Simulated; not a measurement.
## Electronic structure of C₆H₁₆F₂HfN₂ in real space

Input file:

```
crystal:
  periodic: [false, false, false]
  atoms:
    - {symbol: C, position_ang: [-1.525783, -2.447758, -0.105006]}
    - {symbol: C, position_ang: [-2.387440, -1.352821, 0.492213]}
    - {symbol: N, position_ang: [-1.965582, -0.034807, 0.076705]}
    - {symbol: C, position_ang: [-2.762472, 1.016227, 0.671883]}
    - {symbol: Hf, position_ang: [-0.437984, 0.402159, -1.185470]}
    - {symbol: F, position_ang: [-0.593839, 2.236792, -1.755638]}
    - {symbol: F, position_ang: [-0.293277, -0.781979, -2.706097]}
    - {symbol: N, position_ang: [1.260077, 0.229747, -0.100055]}
    - {symbol: C, position_ang: [1.510706, -0.148227, 1.266597]}
    - {symbol: C, position_ang: [2.454967, 0.519207, -0.873146]}
    - {symbol: C, position_ang: [3.193588, 1.780204, -0.451942]}
    - {symbol: H, position_ang: [-0.474467, -2.326818, 0.180213]}
    - {symbol: H, position_ang: [-1.845648, -3.428066, 0.251876]}
    - {symbol: H, position_ang: [-1.586463, -2.458915, -1.196770]}
    - {symbol: H, position_ang: [-2.352411, -1.417547, 1.591447]}
    - {symbol: H, position_ang: [-3.439482, -1.519444, 0.212769]}
    - {symbol: H, position_ang: [-2.700489, 0.994568, 1.768931]}
    - {symbol: H, position_ang: [-3.823067, 0.924277, 0.399167]}
    - {symbol: H, position_ang: [-2.424506, 2.002958, 0.341128]}
    - {symbol: H, position_ang: [1.954841, 0.663646, 1.856904]}
    - {symbol: H, position_ang: [0.575867, -0.429298, 1.755778]}
    - {symbol: H, position_ang: [2.195005, -1.008043, 1.325766]}
    - {symbol: H, position_ang: [3.138885, -0.343258, -0.839900]}
    - {symbol: H, position_ang: [2.176644, 0.620048, -1.935453]}
    - {symbol: H, position_ang: [2.534152, 2.649162, -0.512596]}
    - {symbol: H, position_ang: [3.563647, 1.703072, 0.572426]}
    - {symbol: H, position_ang: [4.054551, 1.954933, -1.101753]}
basis:
  gaussian: {orbitals: def2-TZVPP}
hamiltonian: {xc: pbe0, dispersion: d4}
output: {orbitals: {seedname: orbitals}}
```

Launched as:

```sh
dft run in.yaml --threads 11 --pin off --events-out ev --progress --plain --max-ram 174080MiB --backend cuda --devices 0, --max-vram 75GiB
```

Geometry: PBE0-D4/def2-TZVP; core potentials replace the inner electrons of Hf.

Level of theory: RKS PBE0-D4/def2-TZVPP.

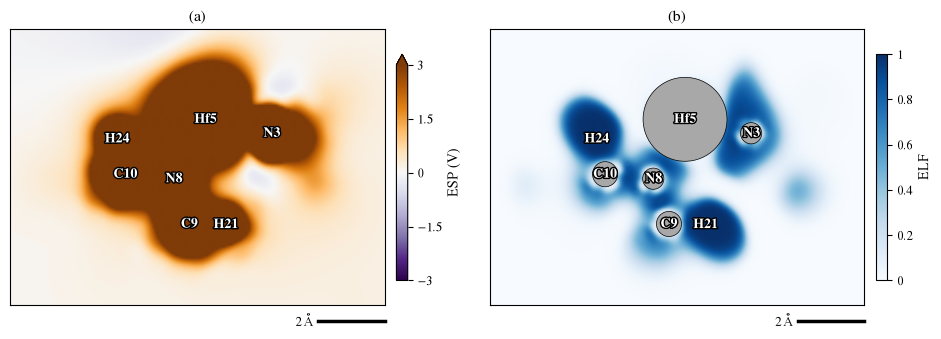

Figure 1. (a) molecular electrostatic potential; (b) ELF on the plane of atoms Hf5, N8 and C10. Grey discs cover the atomic cores in the ELF map.

### Read the bonding off the picture.

The section cuts through N, Hf, C and H sites.
C–N (1.44 Å): the ELF peaks at about 0.90 between the atoms: a shared electron pair.
Hf–N (2.02 Å): the ELF peaks at about 0.90 in the valence shell of N, 0.6 Å from its nucleus, and is about 0.30 at the midpoint.
C–Hf (2.91 Å): the ELF is about 0.35 at the midpoint.
C–H (1.09 Å): the ELF climbs to about 1 towards the hydrogen, as it does in any bond to H (a covalent bond by its length).
In this plane, outside the dense part of the molecule, the potential is most negative (−0.3 V) near F7, which lies off the plane.

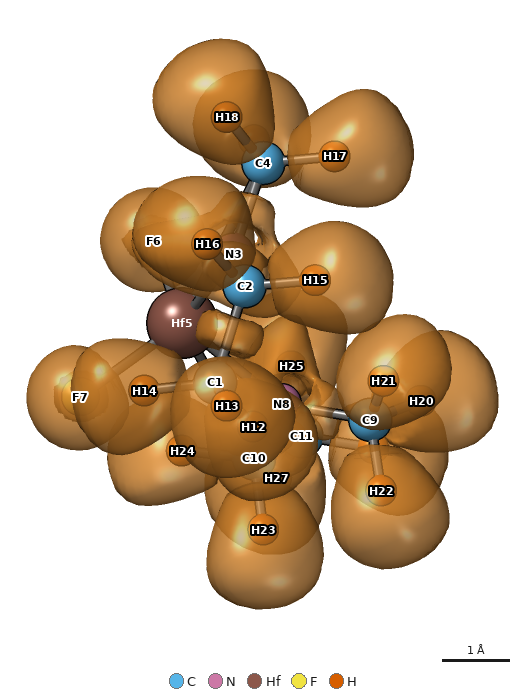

Figure 2. Isosurface of the electron localisation function at 0.75 (orange), seen at an oblique angle. Core shells and regions of very low density are left out.

### Identify the bonds, lone pairs and shells in this picture.

The ELF exceeds this value in two regions between bonded C–C atoms (shared pairs), 16 regions around hydrogen nuclei, two regions on N in which the atom's valence shell and bonds are merged and two regions wrapped around F (the valence shell of each). Profiles from the grid: C–C (1.52 Å): the ELF peaks at about 0.95 between the atoms; a shared electron pair.

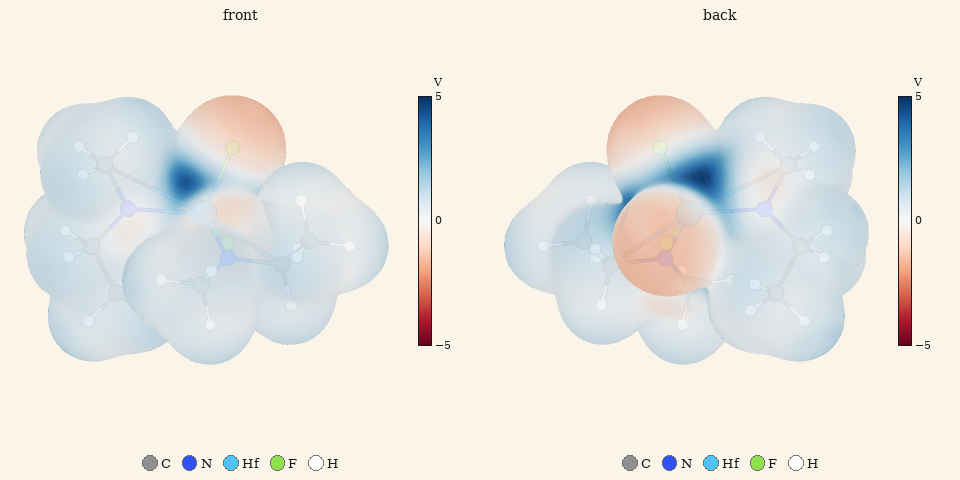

Figure 3. The molecular electrostatic potential painted on the density surface at 0.004 e/bohr³, seen from the front and from behind; red is negative and blue positive.

### Which sites attract a positive test charge, and which a negative one?

A positive charge is drawn to the negative regions and a negative charge to the positive ones. The most negative region (about −1.5 V) lies over F6 and F7, the most positive (about +4.3 V) over Hf5.

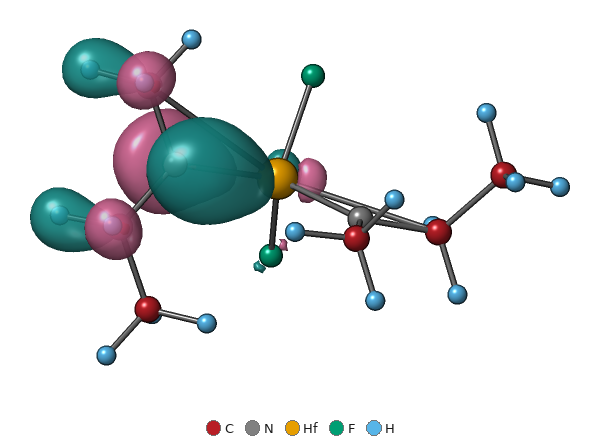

Figure 4. The HOMO−1 at ±0.15 Å⁻³ᐟ² (teal and pink are the two phases), seen across its widest extent.

### Where does this orbital lie, and at what energy?

Its weight (Hirshfeld) is mainly on N3 (about 50 %), Hf5 (about 15 %), C2 (about 10 %) and C4 (about 10 %). Its energy is −6.63 eV.

Time and hardware: the PBE0-D4/def2-TZVPP single point behind this (27 atoms in its input) took 2.5 s of wall time on one NVIDIA H100 GPU, with 11 threads of AMD EPYC 7R13. The host was shared, and the program was a development build.
